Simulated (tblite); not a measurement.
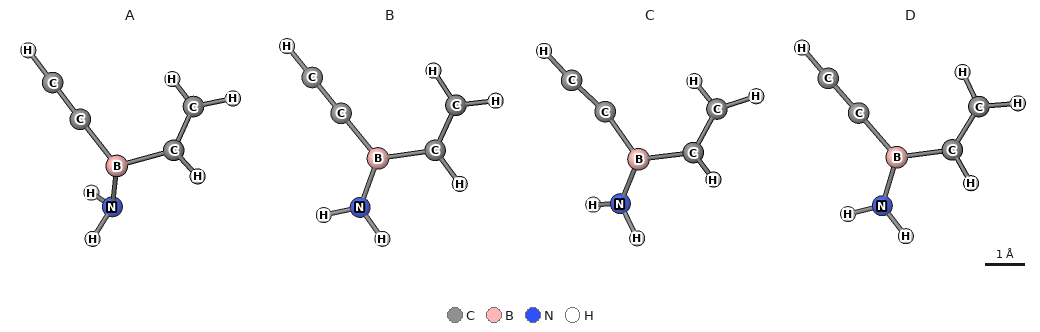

4 geometries from one relaxation of C4H6BN, in shuffled order. Style: ball-and-stick. Shown at a tilt.

Method: tblite 0.8.0, GFN2-xTB geometry optimisation, gas phase. 

### Order the frames from highest to lowest energy.

A, C, D, B. They are steps 0, 13, 51, 98, at +34.9 kcal/mol, +7.47 kcal/mol, +0.58 kcal/mol relative to the last. After 98 geometry steps the energy has fallen by 34.9 kcal/mol. The largest move after the best rigid fit is that of an H atom, 1.25 Å. By element the largest moves are H 1.25 Å, B 0.54 Å, N 0.45 Å, C 0.42 Å. Among the contacts that change: B–N 1.543 → 1.389 Å, H–N 1.047 → 1.006 Å, B–C 1.559 → 1.522 Å, C–H 1.066 → 1.052 Å. Bond angles that change, for instance: B–N–H 110.2° → 123.6°, B–N–H 110.1° → 123.2°, C–B–C 113.8° → 121.0°.

Cost: the GFN2-xTB geometry optimisation behind this (12 atoms in its input) needed 0.65 s on one thread of Arm Neoverse N1, with a peak memory of 0.18 GiB. The host was shared with other jobs.
